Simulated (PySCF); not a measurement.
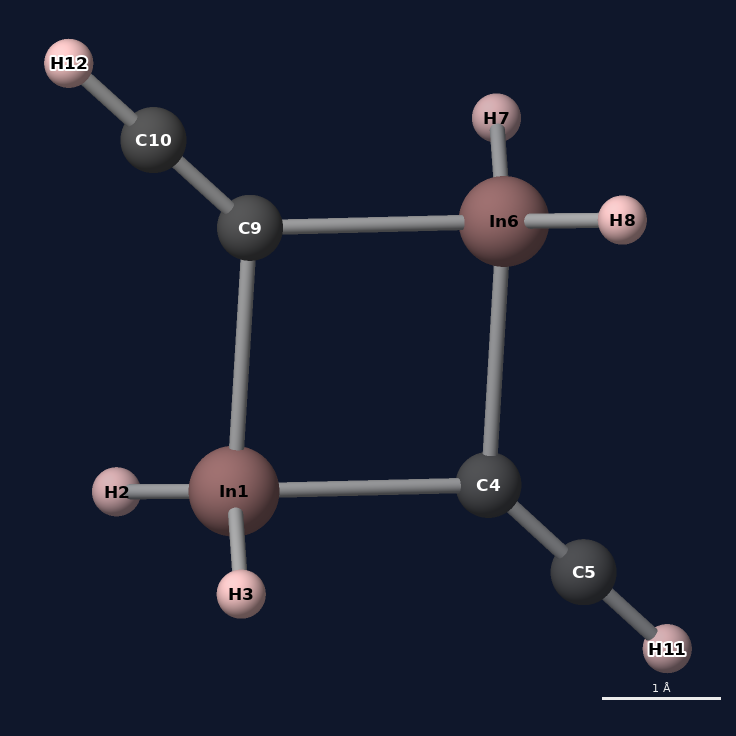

Atoms carry their numbers in the input. The computed structure is the end point of a PBE0-D3(BJ)/def2-SVP optimisation. No frequency run is at hand to confirm it as a minimum.

Q: What is the geometry at C5?

A: C5 has 2 neighbours (C4 at 1.23, H11 at 1.08 Å); the arrangement is linear.

Q: What is the dihedral angle C4–In6–C9–C10?

A: 179° in size, that is anti.

Timing: the PBE0-D3(BJ)/def2-SVP geometry optimisation behind this (12 atoms in its input) took 2.1 min of wall time on one thread of Intel Xeon 6975P-C, with a peak memory of 0.52 GiB. The host was shared, so the time is rough.
